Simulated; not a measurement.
**CH₄OSi···HF: density, localisation and related maps**

Input

```
crystal:
  periodic: [false, false, false]
  atoms:
    - { symbol: Si, position_ang: [-0.791994, -0.624585, 0.229438] }
    - { symbol: F, position_ang: [-0.348302, 2.255903, 0.84007] }
    - { symbol: O, position_ang: [0.166956, -1.63936, -0.712996] }
    - { symbol: C, position_ang: [0.867823, -0.363037, -0.556319] }
    - { symbol: H, position_ang: [0.234714, 1.713715, 0.393834] }
    - { symbol: H, position_ang: [-0.886018, -0.947233, 1.668464] }
    - { symbol: H, position_ang: [-2.040143, -0.129206, -0.38752] }
    - { symbol: H, position_ang: [1.796065, -0.448862, 0.026475] }
    - { symbol: H, position_ang: [1.001, 0.182664, -1.501546] }
basis:
  gaussian: { orbitals: def2-SVP }
hamiltonian:
  xc: r2scanh
  dispersion: d4
relax:
  f_tol: 0.03
  max_steps: 50
output:
  orbitals: {}
```

Command:

```sh
dft run input.yaml --threads 2 --pin off --max-ram 3072MiB --backend cpu --events-out ev --progress --plain --runs-dir out
```

The fields are those of the relaxed geometry.

The calculation used an electronic-structure code, RKS r2SCANh-D4/def2-SVP.

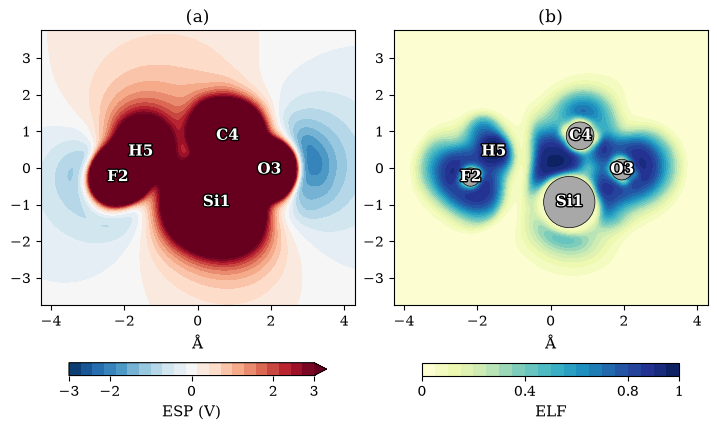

Figure 1. (a) electrostatic potential; (b) ELF on the plane of atoms O3, Si1 and C4. Grey discs cover the atomic cores in the ELF map.

> Describe what can be read from this map.

The plane passes through Si, F, O, C and H nuclei. Si1···H5 (2.49 Å): the ELF dips to about 0.10 between them. C–O (1.46 Å): the ELF peaks at about 0.85 between the atoms; a shared but strongly polarised pair. Si–O (1.68 Å): the ELF peaks at about 0.80 between the atoms; a polar covalent bond. C–Si (1.83 Å): the ELF peaks at about 0.85 between the atoms, as expected for a covalent bond. F–H (0.93 Å): the ELF climbs to about 1 towards the hydrogen, as it does in any bond to H (an ordinary covalent bond to hydrogen). The ELF also peaks beside F2 and O3, away from the bonds: lone-pair regions. Outside the dense part of the complex the potential is most negative (−2.1 V) near O3.

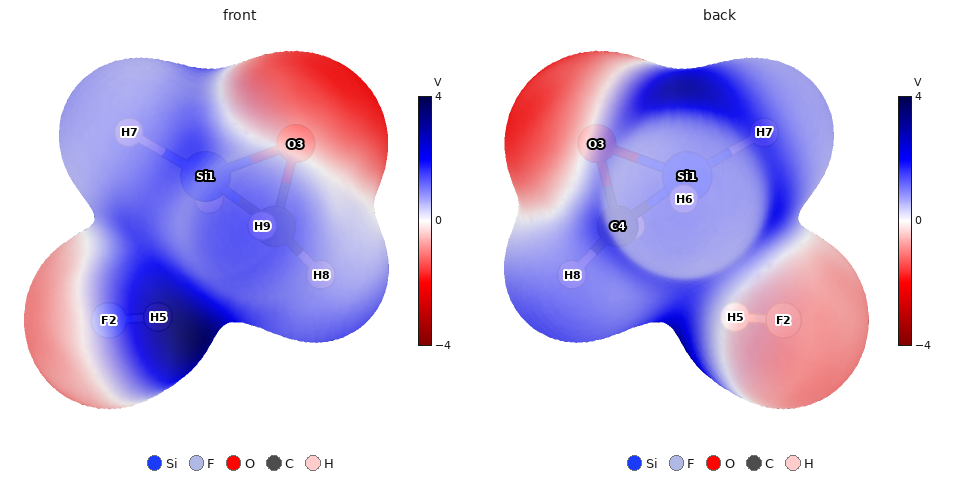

Figure 2. The electrostatic potential painted on the density surface at 0.004 e/bohr³, seen from the front and from behind; the colour scale runs from red (negative) to blue (positive).

> Which sites attract a positive test charge, and which a negative one?

A positive charge is drawn to the negative regions and a negative charge to the positive ones. The most negative region (about −1.9 V) lies over O3, the most positive (about +3.7 V) over H5. O3 is a likely acceptor of a hydrogen bond.

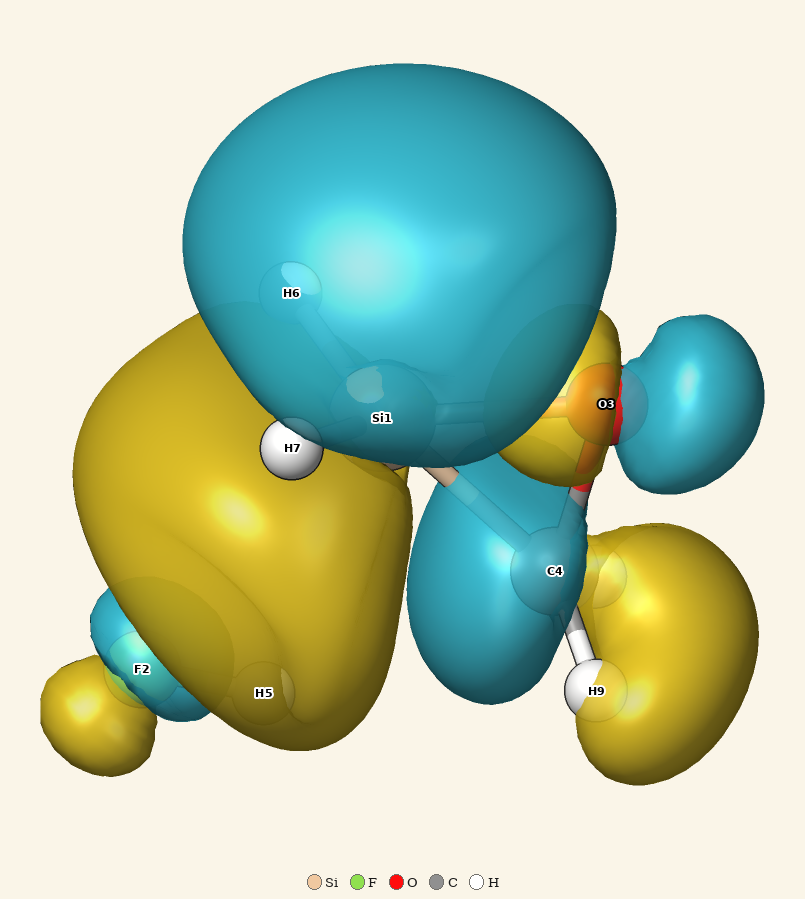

Figure 3. The LUMO at ±0.06 Å⁻³ᐟ² (yellow and cyan are the two phases), seen at a tilt.

> Describe this orbital and give its energy.

Its weight (Hirshfeld) is mainly on Si1 (about 55 %), C4 (about 10 %) and O3 (about 10 %). Its energy is −0.33 eV.

Time and hardware: the r2SCANh-D4/def2-SVP relaxation behind this (9 atoms in its input) took 26 s of wall time on 2 threads of AMD EPYC 7B13 (Zen 3), with a peak memory of 0.2 GiB. The host was shared, so the time is rough. The program was a development build.
